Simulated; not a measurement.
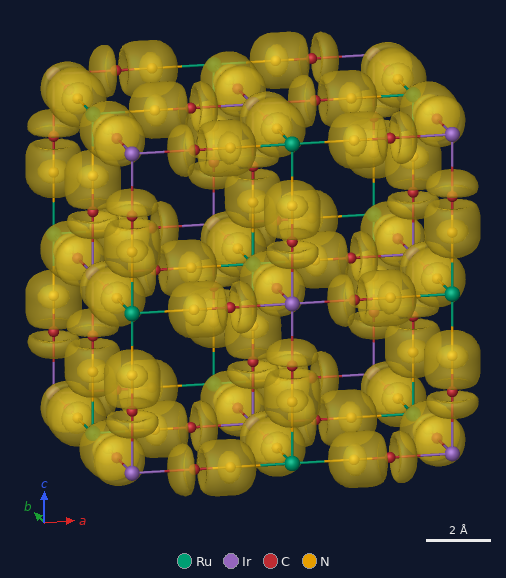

IrRuC₆N₆. Isosurface of the ELF at 0.7 (yellow), seen slightly off an axis. Only the valence region is drawn (cores and ρ < 0.01 e/Å³ removed). Sticks mark near contacts.

Space group Fm-3m; a structure generated by program, which may or may not match a known phase; spin-polarised.

Theory: DFT PBE, scalar-relativistic, plane waves, PAW.

The calculation's input:

```
crystal:
  lattice:
    - [0.0, 5.170586622, 5.170586622]
    - [5.170586622, 0.0, 5.170586622]
    - [5.170586622, 5.170586622, 0.0]
  atoms:
    - { symbol: Ru, position: [0.5, 0.5, 0.5], spin: 0.52 }
    - { symbol: Ir, position: [0.0, 0.0, 0.0] }
    - { symbol: C, position: [0.8056944437, 0.1943055563, 0.1943055563] }
    - { symbol: C, position: [0.1943055563, 0.8056944437, 0.1943055563] }
    - { symbol: C, position: [0.1943055563, 0.1943055563, 0.8056944437] }
    - { symbol: C, position: [0.1943055563, 0.8056944437, 0.8056944437] }
    - { symbol: C, position: [0.8056944437, 0.1943055563, 0.8056944437] }
    - { symbol: C, position: [0.8056944437, 0.8056944437, 0.1943055563] }
    - { symbol: "N", position: [0.6930436007, 0.3069563993, 0.3069563993] }
    - { symbol: "N", position: [0.3069563993, 0.6930436007, 0.3069563993] }
    - { symbol: "N", position: [0.3069563993, 0.3069563993, 0.6930436007] }
    - { symbol: "N", position: [0.3069563993, 0.6930436007, 0.6930436007] }
    - { symbol: "N", position: [0.6930436007, 0.3069563993, 0.6930436007] }
    - { symbol: "N", position: [0.6930436007, 0.6930436007, 0.3069563993] }
basis:
  ecutwfc: 420
kpoints:
  mp_grid: { grid: [6, 6, 6] }
hamiltonian:
  xc: pbe
scf:
  occupations: { method: gaussian, width: 0.1 }
output:
  forces: true
  stress: true
  eigenvalues: true
  populations: true
  write_density: true
  write_potential: true
  elf: true
  volumetric_format: npy
magnetization:
  spin_polarized: true
relax:
  adjacent_minimum: "off"
  f_tol: 0.01
  max_steps: 80
  cell: { stress_tol: 0.05 }
```

Launched as:

```sh
dft run input.yaml --threads 1 --pin off --max-ram 2560MiB --backend cpu --events-out ev --progress --plain --runs-dir out
```

Below, planes, directions and counts refer to the conventional cell (a = 10.35 Å, b = 10.35 Å, c = 10.35 Å, α = 90.00°, β = 90.00°, γ = 90.00°).

The fields are those of the run's last geometry, not of the input's.

**Where are the electrons localised?**

The surface consists of 24 lobes of the valence shell of C pointing towards Ir (polar bonds) and 24 regions on N in which the atom's valence shell and bonds are merged, counted in one cell of 56 atoms. Regions shared between cells count once.

Values along some short contacts:
C–N (1.17 Å): the ELF peaks at about 0.85 between the atoms. Ru–N (2.00 Å): the ELF peaks at about 0.90 in the valence shell of N, 0.6 Å from its nucleus, and is about 0.20 at the midpoint.

Cost: the PBE cell relaxation behind this (14 atoms in its input) took 2.6 min of wall time on one thread of Intel Xeon Platinum 8375C (Ice Lake), with a peak memory of 0.87 GiB. The host was shared, and the program was a development build.
